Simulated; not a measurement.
**Run report: WO, single-point calculation**

The run: single-point calculation of WO (Pm-3m, 2 atoms in the cell). Method and program: DFT PBEsol+U, scalar-relativistic, plane waves, PAW, Ueff = 2 eV on W d.

The structure was built on a prototype by a generator; it need not be a known phase. The run did not end well. It belongs to a series of runs on one base structure; here: large parallel starting moments. Figures and captions count atoms from 1; the log counts them from 0 in places.

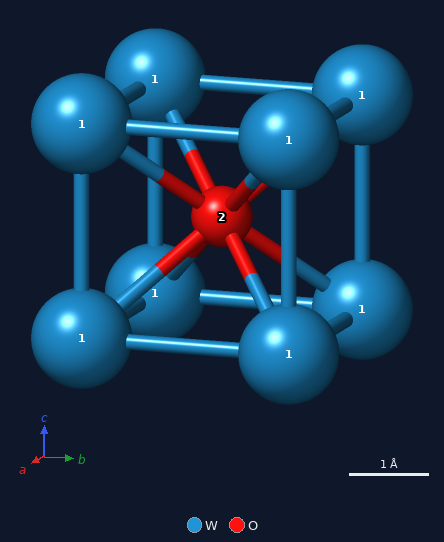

*The structure (ball-and-stick view of the cell of the calculation, seen slightly off an axis; atoms are numbered from 1 in the order of the input). An atom can appear more than once, as a periodic image.*

Near neighbours in the periodic cell (some may lie outside the picture): W has 8 O at 2.41 Å and 6 W at 2.79 Å; O has 8 W at 2.41 Å.

The input:
```yaml
crystal:
  lattice:
    - [2.7878950436, 0.0, 0.0]
    - [0.0, 2.7878950436, 0.0]
    - [0.0, 0.0, 2.7878950436]
  atoms:
    - { symbol: W, position: [0.0, 0.0, 0.0], spin: 2.5 }
    - { symbol: O, position: [0.5, 0.5, 0.5] }
basis:
  ecutwfc: 420
kpoints:
  mp_grid: { grid: [16, 16, 16] }
hamiltonian:
  xc: pbesol
  hubbard: { sites: [{ species: W, l: d, u_eff: 2.0 }] }
scf:
  occupations: { method: gaussian, width: 0.05 }
output:
  forces: true
  stress: true
  eigenvalues: true
  populations: true
magnetization:
  spin_polarized: true
```

Machine: 1 thread of Intel Xeon @ 2.50GHz (Skylake/Cascade Lake), 189 GiB of memory available, shared host.

Run as:
```bash
dft run input.yaml --threads 1 --pin off --max-ram 2560MiB --backend cpu --events-out ev --progress --plain --runs-dir out
```

The program's output:
```
W: projections on atomic orbitals take those of the free atom [Kr 4d10 4f14] 5s2 5p6 5d4 6s2, of charge +0.00 (hamiltonian.pseudopotentials.projection_atoms); the dataset's partial waves leave at most 6.5e-5 of an orbital's norm unspanned inside its sphere
O: projections on atomic orbitals take those of the free atom [He] 2s2 2p4, of charge +0.00 (hamiltonian.pseudopotentials.projection_atoms); the dataset's partial waves leave at most 1.9e-8 of an orbital's norm unspanned inside its sphere
Engine: dft, x86_64-unknown-linux-gnu
Pseudopotentials: kind: paw
Pseudopotential: W, paw, valence charge 14, recommended cutoff 420 eV (normal), W.paw
Pseudopotential: O, paw, valence charge 6, recommended cutoff 420 eV (normal), O.paw
Functional definition: PBEsol
  exchange = pbesol_x
  correlation = pbesol_c
Crystal: 2 atoms, lattice volume = 21.669 Å³
Basis set: ecut = 420 eV, 437 PW (Γ), exchange–correlation on 40×40×40 points (8 copies of the dense FFT grid, shifted against one another)
Bands: 16, of which v1, the nominal top of the filled ones, is band 10 counted from 1 (9 counted from 0)
Symmetry: 48 space group operations
Space group: Pm-3m (ITA 221), of the structure as read, at distance tolerance 2.8e-5 Å
Magnetic group: BNS 221.92 (UNI 1594), of the structure as read, at distance tolerance 2.8e-5 Å
k-points: 165 of 4096
Non-local potential: W, projectors of the file, l = 0: 3, l = 1: 2, l = 2: 2, l = 3: 1
Non-local potential: O, projectors of the file, l = 0: 2, l = 1: 2, l = 2: 1
PAW form: soft (Blöchl's): semilocal exchange-correlation on the pseudo side does not see the compensation charge
PAW frozen core: W, regenerated for the run's functional, and the local potential with it (the file was generated under x = pbe(κ = 0.804, μ = 0.2195149727645171), c = pbe(β = 0.06672455060314922))
PAW frozen core: O, regenerated for the run's functional, and the local potential with it (the file was generated under x = pbe(κ = 0.804, μ = 0.2195149727645171), c = pbe(β = 0.06672455060314922))
PAW one-centre angular grid: W, 590 points (default); XC on 64 Gauss nodes
PAW one-centre angular grid: O, 110 points (default); XC on 64 Gauss nodes
Initial density: superposition of atomic densities (chi_scale 0.1, normalization cell, long waves kept (reshape's long-wave potential 0.00 eV rms))
Starting moments: Σ|m| = 2.5 μB on 1 of 2 sites
Initial wavefunctions: pseudopotential atomic-orbital guess
Functional: x = pbesol(κ = 0.804, μ = 0.12345679012345678), c = pbesol(β = 0.046)
SCF iter   1: F=—  HF=-10811.486732 eV  |F-HF|=—  |Δ(HF+E_count)|=         —  Δρ=8.95e-2 (↑6.70e-2 ↓8.95e-2)  dr2=1.44e0  dr2_m=8.56e-1  M=1.650 μB ∫|m|=1.682 μB  β_m=0.30  ethr=3.10e-3  ⟨swp⟩=5.2  Hψ=23641  notcnv=0
preconditioner: auto → none  [metal: Δε(μ)=0.010 eV  Ē_g=13.279 eV  σ=0.050 eV  W_gap=0.12  n_scr=6 (ndim 8)  ℏωp=27.6 eV  f_vac=0.000  D(μ)=0.91/eV (n_scr^D=6)  sad-step TF]
SCF iter   2: F=—  HF=-10811.570970 eV  |F-HF|=—  |Δ(HF+E_count)|=   8.42e-2  Δρ=5.98e-2 (↑4.52e-2 ↓5.98e-2)  dr2=2.52e-1  dr2_m=4.70e-1  M=1.601 μB ∫|m|=1.613 μB  β_m=0.30  ethr=3.10e-3  ⟨swp⟩=2.0  Hψ=9294  notcnv=0  defer=453
SCF iter   3: F=—  HF=-10811.711066 eV  |F-HF|=—  |Δ(HF+E_count)|=   1.40e-1  Δρ=4.13e-2 (↑3.62e-2 ↓4.13e-2)  dr2=4.49e-2  dr2_m=2.73e-1  M=1.516 μB ∫|m|=1.528 μB  β_m=0.30  ethr=1.26e-3  ⟨swp⟩=2.0  Hψ=6321  notcnv=0  defer=501
SCF iter   4: F=—  HF=-10811.808968 eV  |F-HF|=—  |Δ(HF+E_count)|=   9.79e-2  Δρ=2.86e-2 (↑2.86e-2 ↓2.73e-2)  dr2=1.26e-3  dr2_m=1.55e-1  M=1.454 μB ∫|m|=1.467 μB  β_m=0.30  ethr=2.25e-4  ⟨swp⟩=2.6  Hψ=9461  notcnv=0  defer=513
SCF iter   5: F=—  HF=-10811.863177 eV  |F-HF|=—  |Δ(HF+E_count)|=   5.42e-2  Δρ=2.11e-2 (↑2.11e-2 ↓2.07e-2)  dr2=4.28e-4  dr2_m=8.63e-2  M=1.414 μB ∫|m|=1.427 μB  β_m=0.30  ethr=6.32e-6  ⟨swp⟩=2.1  Hψ=9167  notcnv=0  defer=509
SCF iter   6: F=—  HF=-10811.894501 eV  |F-HF|=—  |Δ(HF+E_count)|=   3.13e-2  Δρ=1.58e-2 (↑1.57e-2 ↓1.58e-2)  dr2=3.12e-5  dr2_m=4.92e-2  M=1.379 μB ∫|m|=1.392 μB  β_m=0.30  ethr=2.14e-6  ⟨swp⟩=2.4  Hψ=8787  notcnv=0  defer=505
SCF iter   7: F=—  HF=-10811.913002 eV  |F-HF|=—  |Δ(HF+E_count)|=   1.85e-2  Δρ=1.21e-2 (↑1.21e-2 ↓1.18e-2)  dr2=1.36e-4  dr2_m=2.83e-2  M=1.351 μB ∫|m|=1.364 μB  β_m=0.30  ethr=1.56e-7  ⟨swp⟩=2.5  Hψ=8368  notcnv=0  defer=505
Mixer restart at iter 7: flushing history
spin-set hold released at iteration 7 (site moments contracting): the magnetisation degrees of freedom join the quasi-Newton model from the next iteration; the mixer history was flushed
SCF iter   8: F=—  HF=-10811.923591 eV  |F-HF|=—  |Δ(HF+E_count)|=   1.06e-2  Δρ=9.17e-3 (↑9.17e-3 ↓9.00e-3)  dr2=5.01e-5  dr2_m=1.64e-2  M=1.328 μB ∫|m|=1.340 μB  β_m=0.65  ethr=1.56e-7  ⟨swp⟩=2.4  Hψ=8217  notcnv=0  defer=505
SCF iter   9: F=—  HF=-10811.940575 eV  |F-HF|=—  |Δ(HF+E_count)|=   1.70e-2  Δρ=2.72e-3 (↑2.72e-3 ↓1.65e-3)  dr2=2.17e-3  dr2_m=4.63e-4  M=1.236 μB ∫|m|=1.246 μB  β_m=0.63  ethr=1.56e-7  ⟨swp⟩=3.0  Hψ=10198  notcnv=0  defer=505
SCF iter  10: F=—  HF=-10811.940755 eV  |F-HF|=—  |Δ(HF+E_count)|=   1.80e-4  Δρ=1.53e-3 (↑1.21e-3 ↓1.53e-3)  dr2=6.13e-4  dr2_m=2.37e-4  M=1.228 μB ∫|m|=1.237 μB  β_m=0.70  ethr=1.56e-7  ⟨swp⟩=2.9  Hψ=10256  notcnv=0  defer=505
SCF iter  11: F=—  HF=-10811.941277 eV  |F-HF|=—  |Δ(HF+E_count)|=   5.22e-4  Δρ=6.03e-4 (↑5.00e-4 ↓6.03e-4)  dr2=2.72e-5  dr2_m=5.33e-5  M=1.211 μB ∫|m|=1.218 μB  β_m=0.85  ethr=1.56e-7  ⟨swp⟩=2.1  Hψ=8473  notcnv=0  defer=505
SCF iter  12: F=—  HF=-10811.941449 eV  |F-HF|=—  |Δ(HF+E_count)|=   1.72e-4  Δρ=1.33e-4 (↑1.33e-4 ↓1.33e-4)  dr2=5.44e-6  dr2_m=2.47e-6  M=1.199 μB ∫|m|=1.206 μB  β_m=0.79  ethr=1.36e-7  ⟨swp⟩=2.0  Hψ=8205  notcnv=0  defer=505
SCF iter  13: F=—  HF=-10811.941454 eV  |F-HF|=—  |Δ(HF+E_count)|=   5.18e-6  Δρ=4.58e-5 (↑3.75e-5 ↓4.58e-5)  dr2=8.95e-8  dr2_m=3.12e-7  M=1.197 μB ∫|m|=1.203 μB  β_m=0.90  ethr=5.00e-10  ⟨swp⟩=7.5  Hψ=27640  notcnv=0
iter 14 did not close the SCF: its close was put off for a magnetic moment that had not settled (scf_convergence_deferred on its scf_iter line)
SCF iter  14: F=-10811.941454 eV  HF=-10811.941454 eV  |F-HF|=1.12e-8  |Δ(HF+E_count)|=   2.68e-7  Δρ=1.32e-5 (↑1.32e-5 ↓4.51e-6)  dr2=1.90e-8  dr2_m=1.42e-8  M=1.197 μB ∫|m|=1.203 μB  β_m=0.94  ethr=4.47e-10  ⟨swp⟩=4.7  Hψ=19483  notcnv=0
SCF iter  15: F=-10811.941454 eV  HF=-10811.941454 eV  |F-HF|=1.11e-10  |Δ(HF+E_count)|=   3.03e-9  Δρ=9.60e-7 (↑9.60e-7 ↓6.40e-7)  dr2=7.09e-11  dr2_m=7.87e-11  M=1.197 μB ∫|m|=1.203 μB  ethr=9.50e-11  ⟨swp⟩=2.0  Hψ=15024  notcnv=0
SCF 1 converged in 15 iterations: F = -10811.941454 eV  dr2 = 7.09e-11
  greatest PAW one-centre occupation: 1.000 electrons in one spin orbital (limit 2), on the W atom at site 0 (counted from 0), in its partial waves of l = 0
Symmetry: 12 space group operations
k-points: 417 of 4096
Initial density: read from a saved state, or passed on in memory by an earlier SCF of this step, an earlier step, the calling program or the single point that the run made first
Starting moments: Σ|m| = 2.5 μB on 1 of 2 sites; this step starts from the density that it was given
SCF iter   1: F=—  HF=-10811.526010 eV  |F-HF|=—  |Δ(HF+E_count)|=         —  Δρ=2.47e-2 (↑2.47e-2 ↓8.65e-3)  dr2=5.86e-2  dr2_m=4.15e-2  M=0.913 μB ∫|m|=0.915 μB  ethr=5.00e-6  ⟨swp⟩=1.1  Hψ=97320  notcnv=0
preconditioner: auto → none  [metal: Δε(μ)=0.010 eV  Ē_g=13.630 eV  σ=0.050 eV  W_gap=0.12  n_scr=6 (ndim 8)  ℏωp=27.6 eV  f_vac=0.000  D(μ)=1.96/eV (n_scr^D=26)]
SCF iter   2: F=—  HF=-10811.931268 eV  |F-HF|=—  |Δ(HF+E_count)|=         —  Δρ=6.34e-3 (↑6.34e-3 ↓3.70e-3)  dr2=1.57e-2  dr2_m=1.42e-3  M=0.962 μB ∫|m|=0.966 μB  ethr=5.00e-6  ⟨swp⟩=1.0  Hψ=71356  notcnv=0
SCF iter   3: F=—  HF=-10811.941354 eV  |F-HF|=—  |Δ(HF+E_count)|=   1.01e-2  Δρ=7.08e-4 (↑5.65e-4 ↓7.08e-4)  dr2=1.27e-4  dr2_m=5.60e-5  M=1.181 μB ∫|m|=1.187 μB  ethr=5.00e-6  ⟨swp⟩=1.0  Hψ=39606  notcnv=0
SCF iter   4: F=—  HF=-10811.941454 eV  |F-HF|=—  |Δ(HF+E_count)|=   1.01e-4  Δρ=2.50e-5 (↑2.50e-5 ↓1.19e-5)  dr2=2.41e-7  dr2_m=1.74e-8  M=1.197 μB ∫|m|=1.203 μB  ethr=6.33e-7  ⟨swp⟩=1.0  Hψ=30365  notcnv=0
SCF iter   5: F=-10811.941454 eV  HF=-10811.941454 eV  |F-HF|=2.91e-10  |Δ(HF+E_count)|=   1.84e-8  Δρ=1.27e-6 (↑1.27e-6 ↓7.44e-7)  dr2=3.86e-10  dr2_m=3.54e-11  M=1.197 μB ∫|m|=1.203 μB  ethr=5.00e-10  ⟨swp⟩=1.0  Hψ=30946  notcnv=0
SCF iter   6: F=-10811.941454 eV  HF=-10811.941454 eV  |F-HF|=2.64e-10  |Δ(HF+E_count)|=  7.28e-11  Δρ=1.23e-6 (↑1.23e-6 ↓7.27e-7)  dr2=3.57e-10  dr2_m=3.49e-11  M=1.197 μB ∫|m|=1.203 μB  ethr=1.93e-12  ⟨swp⟩=1.0  Hψ=44993  notcnv=0
SCF 2 converged in 6 iterations: F = -10811.941454 eV  dr2 = 3.57e-10
an SCF from another whole filling of 1 corrected shell (1 electron), with 36 of the crystal's symmetry operations given up (417 k-points in place of 165), reached no lower state that the run goes on to. This is no proof of a minimum. Whole fillings of corrected shells: 1 of 1 tried, 0 with no close
Symmetry: 1 space group operations
k-points: 2052 of 4096 (time reversal used)
Starting moments: Σ|m| = 4 μB on 1 of 2 sites
SCF iter   1: F=—  HF=-10810.714058 eV  |F-HF|=—  |Δ(HF+E_count)|=         —  Δρ=7.00e-2 (↑5.69e-2 ↓7.00e-2)  dr2=1.22e0  dr2_m=4.95e-1  M=2.279 μB ∫|m|=2.461 μB  β_m=0.30  ethr=3.10e-3  ⟨swp⟩=5.1  Hψ=293689  notcnv=0
preconditioner: auto → none  [metal: Δε(μ)=0.004 eV  Ē_g=13.606 eV  σ=0.050 eV  W_gap=0.04  n_scr=6 (ndim 8)  ℏωp=27.6 eV  f_vac=0.000  D(μ)=1.45/eV (n_scr^D=18)  sad-step TF]
SCF iter   2: F=—  HF=-10811.033975 eV  |F-HF|=—  |Δ(HF+E_count)|=   3.20e-1  Δρ=5.24e-2 (↑3.98e-2 ↓5.24e-2)  dr2=2.44e-1  dr2_m=3.52e-1  M=2.091 μB ∫|m|=2.219 μB  β_m=0.60  ethr=3.10e-3  ⟨swp⟩=2.0  Hψ=116380  notcnv=0  defer=4697
SCF iter   3: F=—  HF=-10811.943131 eV  |F-HF|=—  |Δ(HF+E_count)|=         —  Δρ=3.90e-2 (↑3.12e-2 ↓3.90e-2)  dr2=8.34e-1  dr2_m=6.32e-2  M=1.625 μB ∫|m|=1.730 μB  β_m=0.60  ethr=1.22e-3  ⟨swp⟩=2.7  Hψ=103229  notcnv=0  defer=5643
Mixer restart at iter 3: flushing history
SCF iter   4: F=—  HF=-10812.332849 eV  |F-HF|=—  |Δ(HF+E_count)|=   3.90e-1  Δρ=6.17e-2 (↑6.17e-2 ↓4.33e-2)  dr2=2.10e0  dr2_m=5.74e-2  M=1.467 μB ∫|m|=1.475 μB  β_m=0.36  ethr=1.22e-3  ⟨swp⟩=3.5  Hψ=146003  notcnv=0  defer=5472  recentre
SCF iter   5: F=—  HF=-10811.867341 eV  |F-HF|=—  |Δ(HF+E_count)|=   4.66e-1  Δρ=1.60e-2 (↑1.23e-2 ↓1.60e-2)  dr2=2.77e-2  dr2_m=3.26e-2  M=1.526 μB ∫|m|=1.575 μB  β_m=0.70  ethr=1.22e-3  ⟨swp⟩=2.8  Hψ=146519  notcnv=0  defer=6135
```

What the run reported:

- outcome: stopped at the time limit
- space group (tolerance 0.01 Å): Pm-3m (221)
- wall time: 6.2 min
- peak memory: 1.8 GiB

What went wrong:

The run was cut off by its time limit, so the output is incomplete. The electronic state found may not be the lowest one.
